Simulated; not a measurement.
C$_{2}$H$_{2}$BGa

Input file:

```
crystal:
  periodic: [false, false, false]
  atoms:
    - {symbol: C, position_ang: [0.169413, -1.602041, 0.331430]}
    - {symbol: C, position_ang: [-0.045596, -2.000172, 1.486341]}
    - {symbol: B, position_ang: [0.431298, -1.120208, -1.068114]}
    - {symbol: Ga, position_ang: [-0.394566, -2.659193, 3.386971]}
    - {symbol: H, position_ang: [0.379129, -1.889711, -1.995647]}
    - {symbol: H, position_ang: [0.695692, 0.038841, -1.272713]}
basis:
  gaussian:
    orbitals: def2-TZVPD
output: {forces: true, orbitals: {seedname: orbitals}}
hamiltonian:
  xc: pbe0
```

Command:

```sh
dft run input.yaml --threads 2 --pin off --max-ram 4350MiB --events-out events.jsonl --progress --plain --runs-dir runs
```

Geometry: B3LYP-D3(BJ)/def2-SVP.

These are results of an electronic-structure code, isolated molecule in a Gaussian basis; Kohn-Sham density functional theory, functional PBE0, not measurements.

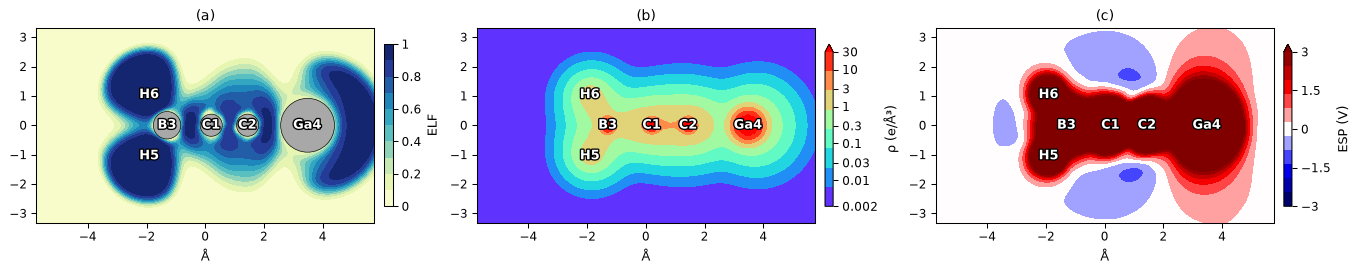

Figure 1. (a) ELF; (b) electron density; (c) molecular electrostatic potential on the molecular plane. Grey discs cover the atomic cores in the ELF map.

Question: Read the bonding off the picture.

Answer: The plane passes through C, B, Ga and H nuclei.
C–C (1.24 Å): ρ is about 2.8 e/Å³ halfway; the ELF peaks at about 0.90 between the atoms (a short, multiple covalent bond).
C–B (1.50 Å): ρ is about 1.6 e/Å³ halfway; the ELF peaks at about 0.95 between the atoms: a covalent bond.
C–Ga (2.04 Å): ρ is about 0.65 e/Å³ halfway; the ELF peaks at about 0.95 in the valence shell of C, 0.7 Å from its nucleus, and is about 0.50 at the midpoint.
B–H (1.21 Å): the density is about 1.2 e/Å³ at the midpoint; the ELF climbs to about 1 towards the hydrogen, as it does in any bond to H; a covalent bond by its length.
In this plane, outside the dense part of the molecule, the potential is most negative (−1.0 V) near C2.

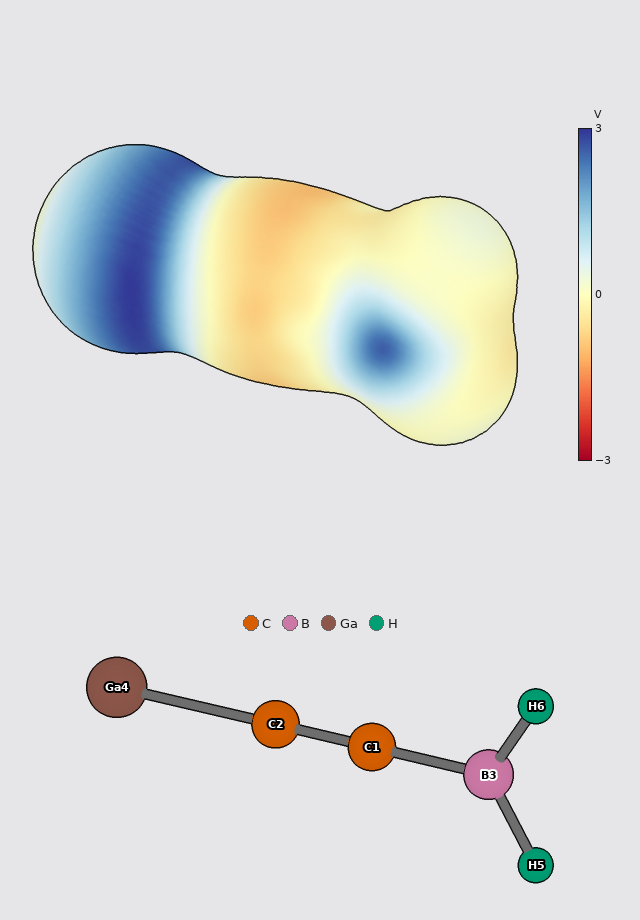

Figure 2. The molecular electrostatic potential painted on the density surface at 0.004 e/bohr³, seen at a tilt; red is negative and blue positive. The bare structure is drawn below in the same view.

Question: Describe the electrostatic potential map.

Answer: The most negative region (about −1.0 V) lies over C1 and C2, the most positive (about +2.9 V) over Ga4.

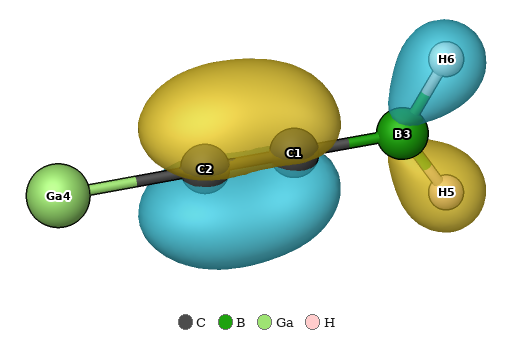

Figure 3. The HOMO−1 at ±0.15 Å⁻³ᐟ² (yellow and cyan are the two phases), seen at a tilt.

Question: Where does this orbital lie, and at what energy?

Answer: Its weight (Hirshfeld) is mainly on C2 (about 45 %), C1 (about 30 %), B3 (about 10 %) and Ga4 (about 5 %); it is symmetric in the molecular plane (an in-plane orbital: σ, lone-pair or in-plane π type). Its energy is −7.63 eV.

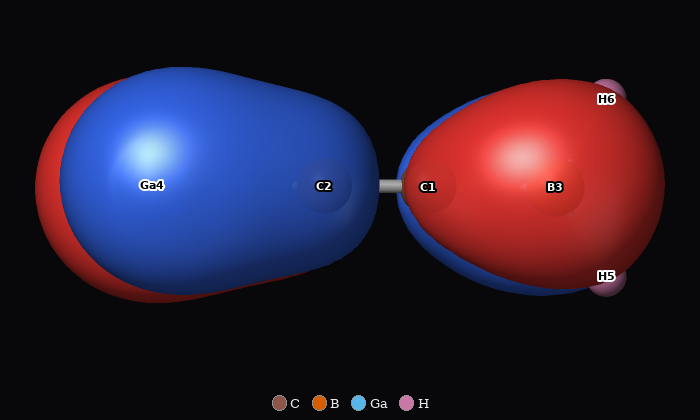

Figure 4. The LUMO at ±0.08 Å⁻³ᐟ² (blue and red are the two phases), seen at a tilt.

Question: Describe this orbital and give its energy.

Answer: It lies mainly on Ga4 (about 40 %), B3 (about 30 %), C2 (about 15 %) and C1 (about 10 %); it changes sign across the molecular plane (π type); π-bonding across C1–B3 and C2–Ga4; π-antibonding (a node) across C1–C2. Its energy is −2.74 eV.

Timing: the run behind this (6 atoms in its input) took 4.8 s on 2 threads of Arm Neoverse V2. The host was shared, and the program was a development build.
